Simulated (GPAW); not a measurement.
# Eigenchannels: C₂ chain between two Ti chains

The transmission of a C₂ chain between two Ti chains is taken apart here into eigenchannels, independent ways through the junction (PBE in GPAW, DZP basis). They are numbered by size at each energy, so that one number can stand for different waves at different energies. The atoms stand where they were built, without relaxation. Both spins are treated alike.

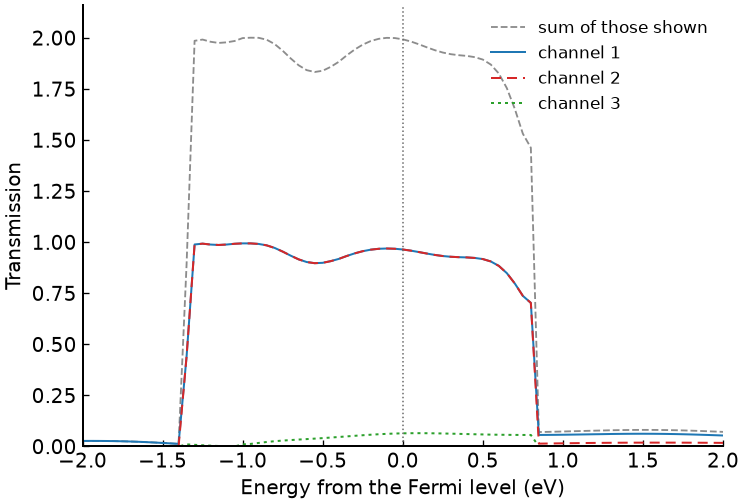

At the Fermi level channel 1, channel 2 and channel 3 pass 0.96, 0.96 and 0.06 of an electron wave for each spin. In this window channel 2 passes more than a tenth only between −1.35 and 0.80 eV. The leads are straight, evenly spaced chains, which a free chain of such atoms needn't be.

Values given without a source come from calculations.

Cost of the run (GPAW, transmission, PBE, LCAO, Ti7C, 16 atoms, k-mesh 1×1×3, basis dzp, transverse mesh 1×1): 3.5 min of wall time on 1 thread of Arm Neoverse V1, shared host.
